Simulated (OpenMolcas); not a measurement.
## Multiconfigurational calculation for Pt²⁺ complex

Pt²⁺ with 6 ligands (F; octahedron, 2.178 Å), embedded in Cs2NaYF6 by model potentials and point charges, whose field is part of the energies. Computed at this level: state-averaged SS-CASPT2, IPEA shift 0.25, imaginary shift 0.1 hartree, closed shells 5s 5p of the metal and the valence shells of the ligands correlated, active space 8 electrons in the shell 5d, basis ANO-RCC-VTZP on the metal and ANO-RCC-VDZP on the ligands, DKH2 scalar Hamiltonian, spin-orbit coupling by RASSI with atomic mean-field integrals (OpenMolcas).

**Input**
```
&GATEWAY
Basis set
Pt.ANO-RCC-VTZP.
Pt1 0.0 0.0 0.0 Angstrom
End of basis
Basis set
F.ANO-RCC-VDZP.
L1 2.178000 0.000000 0.000000 Angstrom
L2 0.000000 2.178000 0.000000 Angstrom
L3 0.000000 0.000000 2.178000 Angstrom
End of basis
Basis set
Cs.EMB-AIMP.Ruiperez.0s.0s.ECP.Cs2NaYF6.
PseudoCharge
* 16 symmetry-unique lattice sites within 7.6 angstrom
End of basis
Basis set
Na.EMB-AIMP.Ruiperez.0s.0s.ECP.Cs2NaYF6.
PseudoCharge
* 3 symmetry-unique lattice sites within 7.6 angstrom
End of basis
Basis set
F.EMB-AIMP.Ruiperez.0s.0s.ECP.Cs2NaYF6.
PseudoCharge
* 27 symmetry-unique lattice sites within 7.6 angstrom
End of basis
Basis set
Y.EMB-AIMP.Ruiperez.0s.0s.ECP.Cs2NaYF6.
PseudoCharge
* 6 symmetry-unique lattice sites within 7.6 angstrom
End of basis
Symmetry
XYZ
AngMom=0.0 0.0 0.0
AMFI
RICD
XField
1537 Angstrom 0
* Evjen-weighted lattice charges
&SEWARD
&RASSCF
FileOrb=start.orb
Symmetry=1
Spin=3
nActEl=8 0 0
Inactive=30 34
Ras2=5 0
CIRoot=10 10 1
SDav=10
CIMx=300
Iter=150 100
PrWF=0.3
OrbListing=Nothing
MaxOrb=0
LevShft=1.0
>>> COPY $Project.JobIph JOB001
&RASSCF
FileOrb=start.orb
Symmetry=1
Spin=1
nActEl=8 0 0
Inactive=30 34
Ras2=5 0
CIRoot=15 15 1
SDav=15
CIMx=300
Iter=150 100
PrWF=0.3
OrbListing=Nothing
MaxOrb=0
LevShft=1.0
>>> COPY $Project.JobIph JOB002
&RASSI
NrOfJobIphs=2 10 15
1 2 3 4 5 6 7 8 9 10
1 2 3 4 5 6 7 8 9 10 11 12 13 14 15
IphNames
JOB001
JOB002
EJob
SpinOrbit
DIPRint=1.0
SOCoupling=1000.0
Subsets=2
Property=9
'ANGMOM' 1 'ANGMOM' 2 'ANGMOM' 3 'MLTPL  1' 1 'MLTPL  1' 2 'MLTPL  1' 3
'AMFI' 1 'AMFI' 2 'AMFI' 3
SOProperty=3
'ANGMOM' 1 'ANGMOM' 2 'ANGMOM' 3
>>> COPY JOB001 $Project.JobIph
&CASPT2
Multistate=10 1 2 3 4 5 6 7 8 9 10
NoMult
Frozen=17 19
IPEA=0.25
Imaginary=0.1
MaxIter=60
WThr=0.0 0.3 0.05
PrWF=0.5
NoMix
>>> COPY JOB002 $Project.JobIph
&CASPT2
Multistate=15 1 2 3 4 5 6 7 8 9 10 11 12 13 14 15
NoMult
Frozen=17 19
IPEA=0.25
Imaginary=0.1
MaxIter=60
WThr=0.0 0.3 0.05
PrWF=0.5
NoMix
```

The file start.orb holds starting orbitals from an earlier step. A driver script formed the levels outside the program, from RASSI's spin-orbit matrix and the CASPT2 energies (for multi-state variants, the effective Hamiltonian), averaged over the components of each term or state. The log and the time are those of the CASPT2 step.

Hardware: 1 thread of Arm Neoverse V1, 24 GiB of memory available, shared host.

Run as:
```bash
OMP_NUM_THREADS=1 MOLCAS_MEM=2457 MOLCAS_PROJECT=a pymolcas a.inp > a.log  # once for each step of the input, in one work folder
```

**The program's output (extracts)**
```
--- CASPT2 ---
Orbital specifications:
      -----------------------

      Symmetry species                           1   2
                                                ag  au
      Frozen orbitals                           17  19
      Inactive orbitals                         13  15
      Active orbitals                            5   0
      Secondary orbitals                        49  50
      Deleted orbitals                           0   0
      Number of basis functions                 84  84
Type of calculation                        SS-CASPT2
      Fock operator                              state-specific
      IPEA shift                                 0.25
      Real shift                                 0.00
      Imaginary shift                            0.10
      The input orbitals will be transformed to quasi-canonical
Reference energy:      -18994.1928418309
      E2 (Non-variational):      -1.7698429276
      Shift correction:          -0.0011607361
      E2 (Variational):          -1.7710036637
      Total energy:          -18995.9638454946
      Residual norm:              0.0000003595
      Reference weight:           0.71030
      Contributions to the CASPT2 correlation energy
      Active & Virtual Only:         -0.1817398984
      One Inactive Excited:          -0.2793819798
      Two Inactive Excited:          -1.3087210493
Reference energy:      -18994.1231467162
      E2 (Non-variational):      -1.7599352145
      Shift correction:          -0.0011451708
      E2 (Variational):          -1.7610803853
      Total energy:          -18995.8842271015
      Residual norm:              0.0000007913
      Reference weight:           0.71231
      Contributions to the CASPT2 correlation energy
      Active & Virtual Only:         -0.1783847726
      One Inactive Excited:          -0.2826765767
      Two Inactive Excited:          -1.2988738652
::    CASPT2 Root  1     Total energy: -18995.96384549
::    CASPT2 Root  2     Total energy: -18995.88422710
::    CASPT2 Root  3     Total energy: -18995.88432837
::    CASPT2 Root  4     Total energy: -18995.88419741
::    CASPT2 Root  5     Total energy: -18995.85790826
::    CASPT2 Root  6     Total energy: -18995.85791950
::    CASPT2 Root  7     Total energy: -18995.85792273
::    CASPT2 Root  8     Total energy: -18995.79705056
::    CASPT2 Root  9     Total energy: -18995.79732235
::    CASPT2 Root 10     Total energy: -18995.79732756
--- CASPT2 ---
Orbital specifications:
      -----------------------

      Symmetry species                           1   2
                                                ag  au
      Frozen orbitals                           17  19
      Inactive orbitals                         13  15
      Active orbitals                            5   0
      Secondary orbitals                        49  50
      Deleted orbitals                           0   0
      Number of basis functions                 84  84
Type of calculation                        SS-CASPT2
      Fock operator                              state-specific
      IPEA shift                                 0.25
      Real shift                                 0.00
      Imaginary shift                            0.10
      The input orbitals will be transformed to quasi-canonical
Reference energy:      -18994.1354542647
      E2 (Non-variational):      -1.7898783333
      Shift correction:          -0.0012938984
      E2 (Variational):          -1.7911722317
      Total energy:          -18995.9266264964
      Residual norm:              0.0000005690
      Reference weight:           0.70448
      Contributions to the CASPT2 correlation energy
      Active & Virtual Only:         -0.1883034855
      One Inactive Excited:          -0.2899247958
      Two Inactive Excited:          -1.3116500521
Reference energy:      -18994.1354542647
      E2 (Non-variational):      -1.7898765244
      Shift correction:          -0.0012940071
      E2 (Variational):          -1.7911705316
      Total energy:          -18995.9266247963
      Residual norm:              0.0000005689
      Reference weight:           0.70448
      Contributions to the CASPT2 correlation energy
      Active & Virtual Only:         -0.1883025200
      One Inactive Excited:          -0.2899239472
      Two Inactive Excited:          -1.3116500573
::    CASPT2 Root  1     Total energy: -18995.92662650
::    CASPT2 Root  2     Total energy: -18995.92662480
::    CASPT2 Root  3     Total energy: -18995.88924220
::    CASPT2 Root  4     Total energy: -18995.84449159
::    CASPT2 Root  5     Total energy: -18995.84448431
::    CASPT2 Root  6     Total energy: -18995.84450035
::    CASPT2 Root  7     Total energy: -18995.83138117
::    CASPT2 Root  8     Total energy: -18995.83130342
::    CASPT2 Root  9     Total energy: -18995.83149180
::    CASPT2 Root 10     Total energy: -18995.75667233
::    CASPT2 Root 11     Total energy: -18995.75656985
::    CASPT2 Root 12     Total energy: -18995.75608105
::    CASPT2 Root 13     Total energy: -18995.75607892
::    CASPT2 Root 14     Total energy: -18995.75606300
::    CASPT2 Root 15     Total energy: -18995.68740198
```

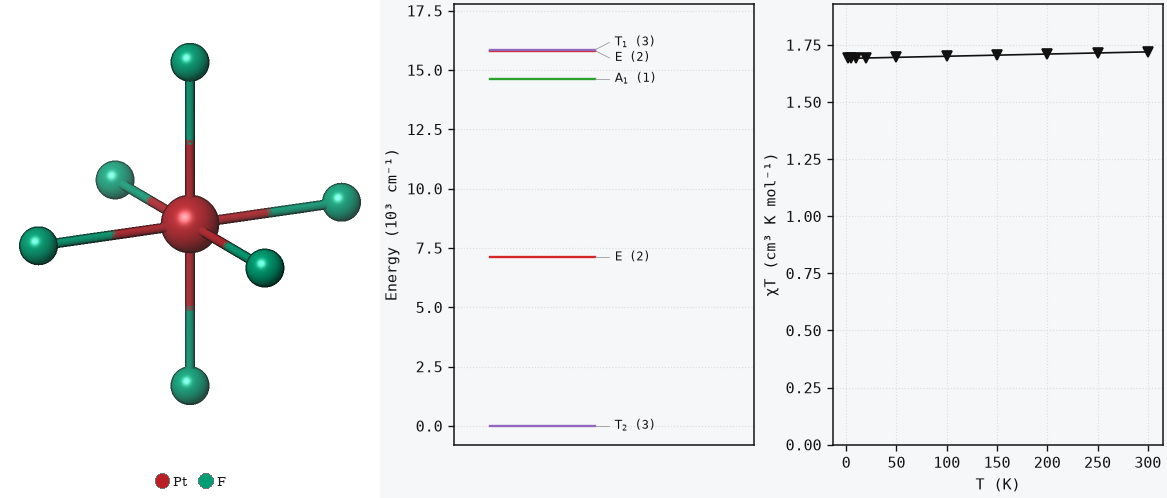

Fig. 1: Pt²⁺ (5d⁸) as a dopant in Cs₂NaYF₆, a cluster with its 6 nearest F⁻ at 2.178 Å (octahedron) embedded in model potentials and point charges; the geometry was set, not optimised, and its levels and susceptibility. Labels give the representation in O, Td, D4 or D3 as the site allows (double group for half-integer spin) where it could be assigned and, in brackets, the degeneracy; spin-free states, where drawn, share the zero of the spin-orbit levels. Powder susceptibility by Van Vleck's formula. The ground level is T₂, 3-fold degenerate, 98 % from states of spin multiplicity 3. The next level lies at 7,100 cm⁻¹ (E). χT is 1.69 cm³ K mol⁻¹ at 2 K and 1.72 at 300 K, an effective moment of 3.71 μB.

**Key numbers**

- outcome: converged
- energy of the lowest spin-free term: −18995.96385 hartree
- energy of the lowest spin-orbit level: −18995.97536 hartree
- CASPT2 correlation energy: −1.7710 hartree
- largest spread among components of a term: 60.8 cm⁻¹
- lowest reference weight: 0.704
- wall time: 1.8 min
- peak memory: 0.59 GiB

**Notes**

The components of ³T1, which symmetry makes degenerate, are split by 61 cm⁻¹ in CASPT2. This is an artefact; the levels of such states rest on averages and are uncertain by about as much. Limits: the geometry is set by hand, with no relaxation.
